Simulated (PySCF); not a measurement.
# C₂H₆O₄Si: a tour of settings

Which settings matter for C₂H₆O₄Si (`COC(=O)[SiH](O)O`), and how do bad ones show?

Programs: PySCF 2.14.0, with density-fitted response routines of our own. Each step states its level of theory. These are calculated values for one molecule in the gas phase, unless marked as measured. Atoms count from 0, in the outputs and in this text.

### Step 1. The starting structure

13 atoms, charge 0, multiplicity 1; geometry from: GFN2-xTB.

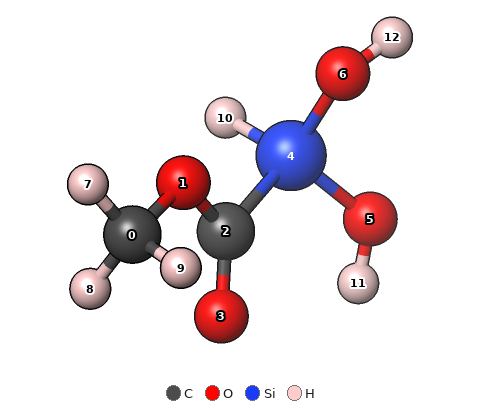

As it starts; carbon dark grey, oxygen red, silicon blue, hydrogen pink, atoms numbered.

### Step 2. Nuclear shieldings: PBE0/def2-SVPD

What the job is given:

```
{"job": {"kind": "nmr", "xc": "PBE0", "basis": "def2-SVPD", "pop": false, "scf": {"damp": 0.2}}, "charge": 0, "multiplicity": 1}
C      2.456632     0.072764     0.656755
O      1.068567     0.364135     0.784758
C      0.219504    -0.415786     0.119999
O      0.578532    -1.357349    -0.554048
Si    -1.620585     0.038462     0.373375
O     -2.489859    -0.553600    -0.864928
O     -1.704309     1.649471     0.342419
H      2.960888     0.610963     1.455131
H      2.623036    -1.002700     0.745335
H      2.820742     0.407459    -0.316590
H     -2.107612    -0.510246     1.636139
H     -2.270602    -1.397833    -1.250807
H     -2.539321     2.094746     0.218959
```

With the program's defaults for keys left out, this is: GIAO PBE0/def2-SVPD NMR shielding, non-relativistic, gas phase.

Run with:

```console
> OMP_NUM_THREADS=1 python probes_run.py task.json out
```

One launch serves the whole session: the jobs run in the order shown.

Output:

```text
damping 0.20 in the first 6 cycles
final grid: 111408 points
cycle   1  E = -669.1629368772  dE =  1.108e+00  |g| = 1.177e+00  |ddm| = 4.704e+00
cycle   2  E = -669.0532711547  dE =  1.097e-01  |g| = 1.403e+00  |ddm| = 2.399e+00
cycle   3  E = -668.9529728774  dE =  1.003e-01  |g| = 1.583e+00  |ddm| = 2.546e+00
cycle   4  E = -668.4106700468  dE =  5.423e-01  |g| = 2.242e+00  |ddm| = 3.407e+00
cycle   5  E = -668.1132621219  dE =  2.974e-01  |g| = 2.582e+00  |ddm| = 4.048e+00
cycle   6  E = -659.3887799457  dE =  8.724e+00  |g| = 5.462e+00  |ddm| = 2.643e+01
cycle   7  E = -612.4496574560  dE =  4.694e+01  |g| = 1.273e+01  |ddm| = 5.056e+01
cycle   8  E = -665.5365906334  dE = -5.309e+01  |g| = 4.294e+00  |ddm| = 6.009e+01
cycle   9  E = -668.5733677505  dE = -3.037e+00  |g| = 1.899e+00  |ddm| = 4.095e+00
cycle  10  E = -669.1588292111  dE = -5.855e-01  |g| = 1.165e+00  |ddm| = 3.189e+00
cycle  11  E = -669.4127430829  dE = -2.539e-01  |g| = 2.482e-01  |ddm| = 1.165e+00
cycle  12  E = -669.4205305127  dE = -7.787e-03  |g| = 1.493e-01  |ddm| = 3.905e-01
cycle  13  E = -669.4244963911  dE = -3.966e-03  |g| = 2.813e-02  |ddm| = 1.513e-01
cycle  14  E = -669.4246379684  dE = -1.416e-04  |g| = 8.201e-03  |ddm| = 3.721e-02
cycle  15  E = -669.4246516086  dE = -1.364e-05  |g| = 2.237e-03  |ddm| = 1.140e-02
cycle  16  E = -669.4246528222  dE = -1.214e-06  |g| = 6.413e-04  |ddm| = 3.492e-03
cycle  17  E = -669.4246529047  dE = -8.250e-08  |g| = 2.509e-04  |ddm| = 1.053e-03
cycle  18  E = -669.4246529163  dE = -1.152e-08  |g| = 7.458e-05  |ddm| = 3.379e-04
cycle  19  E = -669.4246529173  dE = -1.024e-09  |g| = 2.180e-05  |ddm| = 8.948e-05
cycle  20  E = -669.4246529174  dE = -9.459e-11  |g| = 4.452e-06  |ddm| = 2.475e-05
converged SCF energy = -669.4246529174

GIAO shielding tensors (ppm)
atom      isotropic    diamagn.    paramagn.     s11        s22        s33       span
  0 C      145.801     243.594     -97.793    114.299    136.297    186.807     72.508
  1 O      145.122     396.287    -251.165    -49.804    221.968    263.201    313.004
  2 C       15.526     258.590    -243.064    -76.315     30.718     92.174    168.490
  3 O     -105.426     391.731    -497.156   -441.303   -208.390    333.416    774.720
  4 Si     465.888     885.946    -420.059    432.070    463.228    502.364     70.295
  5 O      303.250     378.319     -75.069    267.958    314.213    327.580     59.622
  6 O      301.720     383.002     -81.282    261.045    314.206    329.910     68.865
  7 H       28.197      29.339      -1.142     24.586     26.953     33.051      8.465
  8 H       27.301      27.232       0.069     23.708     25.967     32.228      8.520
  9 H       28.317      29.280      -0.963     24.481     26.165     34.304      9.823
 10 H       26.532      25.168       1.364     23.274     24.523     31.799      8.525
 11 H       29.631      32.392      -2.761     21.023     24.441     43.429     22.406
 12 H       29.975      32.374      -2.400     21.781     24.931     43.212     21.431
```

It took 35 s on 1 thread of Arm Neoverse V2, shared host; peak memory 0.76 GiB.

The references, computed at this level on geometries of the same kind, shield at (ppm): ¹H TMS 31.88, ¹³C TMS 194.1, ²⁹Si TMS 384.7, ¹⁷O H2O 338.3. Their shielding less the atom's gives the shift. The references are single molecules in the gas phase, so shifts against H2O, NH3, PH3, H3PO4 or CFCl3 are not on the usual liquid scales and can be off by tens of ppm. Atoms listed in one row are averaged.

```csv
atoms,environment,σ (ppm),δ (ppm)
C2,carbonyl carbon,15.5,178.6
C0,methyl carbon bonded to O,145.8,48.3
H10,"hydrogen on a silicon bonded to C, 2 O",26.53,5.34
"H7, H8, H9",hydrogen on a methyl carbon bonded to O,27.94,3.94
"H11, H12",hydrogen on an oxygen bonded to Si,29.80,2.07
O3,ester carbonyl oxygen,-105.4,443.7
O1,ester alkoxy oxygen,145.1,193.2
"O5, O6","oxygen bonded to Si, H",302.5,35.8
Si4,"silicon bonded to C, 2 O, H",465.9,-81.2
```

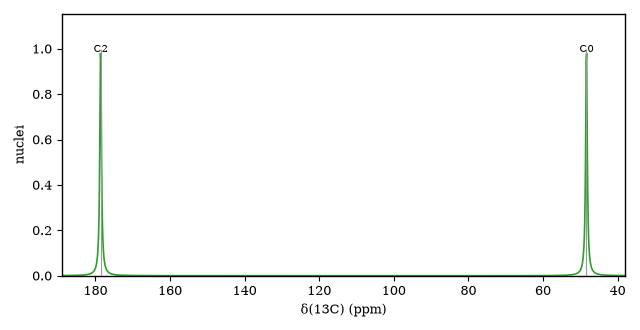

¹³C lines at the computed shifts, without couplings. Lines are broadened to a width of 0.52 ppm (Lorentzian).

The fields below are evaluated on a grid from the run's orbitals.

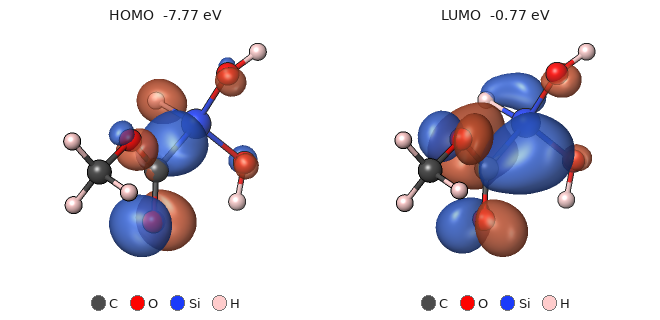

Frontier orbitals at PBE0/def2-SVPD; each surface holds 70 % of the orbital's density, blue and red mark the sign.

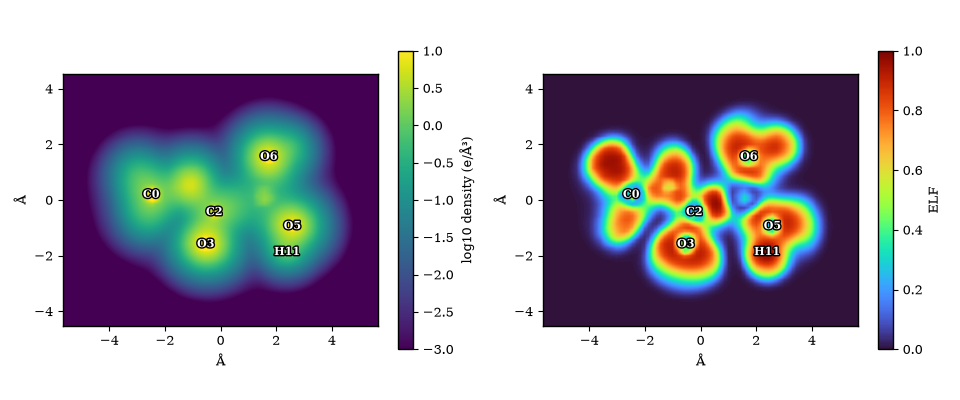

Density (left) and ELF (right) in a plane through or near 6 of the atoms.

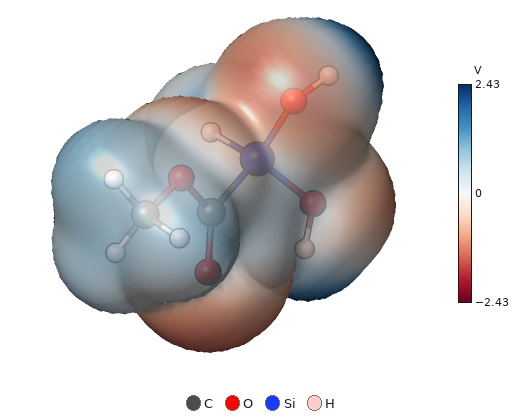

The potential that a unit positive charge feels on the 0.002 e/bohr³ surface, from -1.41 V near O3 to 2.43 V near H12.

### Step 3. J couplings: revPBE/IGLO-II

The job, as its differences from that of step 2:

```diff
@@ -1,2 +1,2 @@
-{"job": {"kind": "nmr", "xc": "PBE0", "basis": "def2-SVPD", "pop": false, "scf": {"damp": 0.2}}, "charge": 0, "multiplicity": 1}
+{"job": {"kind": "j", "xc": "revPBE", "basis": "IGLO-II", "scf": {"conv": 1e-07}}, "charge": 0, "multiplicity": 1}
 C      2.456632     0.072764     0.656755
```

Method: revPBE/IGLO-II indirect spin-spin coupling, non-relativistic, gas phase.

Output:

```text
final grid: 111408 points
cycle   1  E = -669.8546835324  dE =  1.170e+00  |g| = 1.475e+00  |ddm| = 2.895e+00
cycle   2  E = -668.1473318623  dE =  1.707e+00  |g| = 3.265e+00  |ddm| = 3.197e+00
cycle   3  E = -670.1235796596  dE = -1.976e+00  |g| = 7.055e-01  |ddm| = 2.704e+00
cycle   4  E = -670.2057060526  dE = -8.213e-02  |g| = 3.226e-01  |ddm| = 5.589e-01
cycle   5  E = -670.2236633136  dE = -1.796e-02  |g| = 6.474e-02  |ddm| = 2.033e-01
cycle   6  E = -670.2245776021  dE = -9.143e-04  |g| = 2.036e-02  |ddm| = 6.560e-02
cycle   7  E = -670.2246588172  dE = -8.122e-05  |g| = 8.272e-03  |ddm| = 1.972e-02
cycle   8  E = -670.2246698398  dE = -1.102e-05  |g| = 2.702e-03  |ddm| = 5.532e-03
cycle   9  E = -670.2246710634  dE = -1.224e-06  |g| = 7.210e-04  |ddm| = 2.315e-03
cycle  10  E = -670.2246711665  dE = -1.031e-07  |g| = 1.312e-04  |ddm| = 6.460e-04
cycle  11  E = -670.2246711676  dE = -1.102e-09  |g| = 1.023e-04  |ddm| = 1.370e-04
converged SCF energy = -670.2246711676

Indirect spin-spin couplings (Hz)
  i      j    bonds     total        FC       PSO       DSO        SD
  0 C    1 O    1     30.616    31.473    -0.733    -0.123         -
  0 C    2 C    2     -3.778    -3.380    -0.372    -0.027         -
  0 C    3 O    3     -2.868    -3.233     0.369    -0.004         -
  0 C    4 Si   3     -2.920    -2.748    -0.074     0.049    -0.148
  0 C    7 H    1    133.027   132.259    -0.003     0.771         -
  0 C    8 H    1    127.974   127.208    -0.081     0.847         -
  0 C    9 H    1    129.718   128.925    -0.025     0.817         -
  0 C   10 H    4      0.270     0.299     0.208    -0.237         -
  1 O    2 C    1     59.170    51.579     7.776    -0.184         -
  1 O    4 Si   2     37.424    36.882     0.516     0.019     0.008
  1 O    7 H    2    -14.379   -13.899    -0.513     0.034         -
  1 O    8 H    2     -2.453    -1.747    -0.798     0.091         -
  1 O    9 H    2     -2.867    -2.255    -0.694     0.083         -
  1 O   10 H    3     -1.810    -1.792    -0.047     0.029         -
  1 O   12 H    4      0.521     0.486    -0.188     0.223         -
  2 C    3 O    1     43.881    29.739    14.268    -0.126         -
  2 C    4 Si   1   -116.934  -116.149     0.530    -0.204    -1.112
  2 C    5 O    2      0.070     0.010     0.067    -0.007         -
  2 C    6 O    2    -11.472   -11.500     0.049    -0.022         -
  2 C    7 H    3      8.263     8.382     0.409    -0.527         -
  2 C    8 H    3      3.157     3.510    -0.423     0.070         -
  2 C    9 H    3      1.213     1.418    -0.119    -0.086         -
  2 C   10 H    2     24.446    24.439    -0.052     0.060         -
  2 C   11 H    3     -0.194    -0.068    -0.278     0.152         -
  2 C   12 H    3      6.685     6.749     0.447    -0.511         -
  3 O    4 Si   2      7.950     5.617     1.477    -0.005     0.861
  3 O    7 H    4     -0.370    -0.625     0.012     0.243         -
  3 O   10 H    3     -0.443    -0.346    -0.241     0.143         -
  3 O   12 H    4     -0.370    -0.398    -0.248     0.275         -
  4 Si   5 O    1    -28.028   -21.571    -6.797     0.060     0.280
  4 Si   6 O    1    -32.029   -25.370    -6.972     0.061     0.252
  4 Si   7 H    4      0.323     0.333    -0.167     0.169    -0.012
  4 Si   8 H    4      1.052     1.126    -0.163     0.148    -0.058
  4 Si   9 H    4      0.729     0.759    -0.144     0.153    -0.039
  4 Si  10 H    1   -219.026  -219.459     1.331    -0.518    -0.380
  4 Si  11 H    2     -4.195    -5.005     0.512     0.476    -0.177
  4 Si  12 H    2     -0.329    -1.231     0.520     0.510    -0.128
  5 O   10 H    2    -10.526   -10.783     0.071     0.186         -
  5 O   11 H    1    -82.451   -70.242   -11.696    -0.512         -
  5 O   12 H    3      0.399     0.369    -0.012     0.042         -
  6 O    9 H    5     -0.160    -0.178    -0.031     0.049         -
  6 O   10 H    2     -5.576    -5.861     0.079     0.207         -
  6 O   11 H    3     -0.315    -0.444    -0.299     0.428         -
  6 O   12 H    1    -80.592   -68.134   -11.944    -0.514         -
  7 H    8 H    2    -10.006    -9.876     2.437    -2.567         -
  7 H    9 H    2    -10.478   -10.350     2.472    -2.600         -
  8 H    9 H    2    -12.290   -12.219     2.152    -2.223         -
  9 H   10 H    5     -0.153     0.013     1.009    -1.175         -
 10 H   11 H    3     -0.447    -0.039     1.407    -1.815         -
 10 H   12 H    3     -1.381    -0.954     1.235    -1.662         -
 11 H   12 H    4     -0.600    -0.238     2.389    -2.751         -
```

It took 22 s on 1 thread of Arm Neoverse V2, shared host; peak memory 0.73 GiB.

Couplings of 1 Hz or more, nine at most for each number of bonds, with means over like pairs (isotopes 13C, 1H, 17O, 29Si):

```
   pair  bonds  J (Hz)  Fermi contact (Hz)  dihedral (°)
Si4–H10      1  -219.0              -219.5             –
  C0–H7      1   130.2               129.5             –
 C2–Si4      1  -116.9              -116.1             –
 O5–H11      1   -81.5               -69.2             –
  O1–C2      1    59.2                51.6             –
  C2–O3      1    43.9                29.7             –
  C0–O1      1    30.6                31.5             –
 Si4–O5      1   -30.0               -23.5             –
 O1–Si4      2    37.4                36.9             –
 C2–H10      2    24.4                24.4             –
  H7–H8      2   -10.9               -10.8             –
 O5–H10      2    -8.1                -8.3             –
 O3–Si4      2     8.0                 5.6             –
  O1–H7      2    -6.6                -6.0             –
  C2–O5      2    -5.7                -5.7             –
  C0–C2      2    -3.8                -3.4             –
Si4–H11      2    -2.3                -3.1             –
  C2–H7      3     4.2                 4.4             –
 C2–H11      3     3.2                 3.3             –
 C0–Si4      3    -2.9                -2.7           179
  C0–O3      3    -2.9                -3.2             1
 O1–H10      3    -1.8                -1.8           -81
```

The spin-dipole term was solved for some atoms only; pairs without it lack that part.

The response was solved for the nuclei of C, H, Si alone, so couplings that need other nuclei can be missing.

Quadrupole couplings from the field gradients of the same density:

```
atom  isotope  eQq/h (MHz)     η
  O1      17O       -9.853  0.23
  O3      17O        8.949  0.22
  O6      17O       -8.927  0.48
  O5      17O       -8.720  0.55
```

Joined with the shifts from before (PBE0/def2-SVPD, unscaled), the couplings predict the line list below for 300 MHz.

¹H NMR δ 5.34 (s, 1H), 3.94 (s, 3H), 2.07 (br s, 2H).

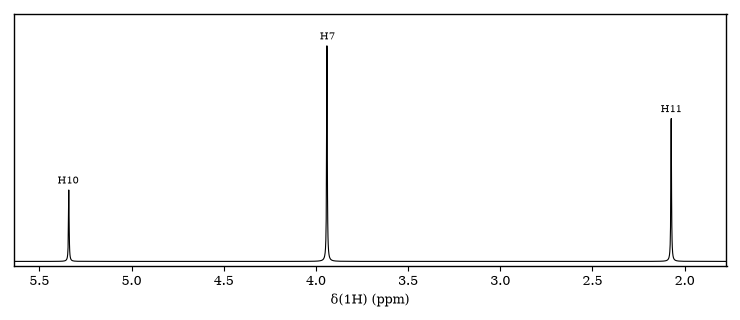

Simulated proton spectrum at 300 MHz, by exact diagonalisation of each spin system; lines 1.2 Hz wide, exchangeable protons uncoupled.

### Step 4. Spin-spin couplings: M06-2X/LANL2DZ

The job, as its differences from that of step 3:

```diff
@@ -1,2 +1,2 @@
-{"job": {"kind": "j", "xc": "revPBE", "basis": "IGLO-II", "scf": {"conv": 1e-07}}, "charge": 0, "multiplicity": 1}
+{"job": {"kind": "j", "xc": "M06-2X", "basis": "LANL2DZ", "scf": {"max_cycle": 83}}, "charge": 0, "multiplicity": 2}
 C      2.456632     0.072764     0.656755
```

With the program's defaults for keys left out, this is: M06-2X/LANL2DZ.

Output:

```text
RuntimeError: Electron number 54 and spin 1 are not consistent
Note mol.spin = 2S = Nalpha - Nbeta, not 2S+1
```

It took 0.03 s on 1 thread of Arm Neoverse V2, shared host.

**What went wrong.** Charge and multiplicity don't fit the number of electrons: an even count needs an odd multiplicity, and the reverse. Cure: mend the charge or the multiplicity.

[end of part 1 of 2]
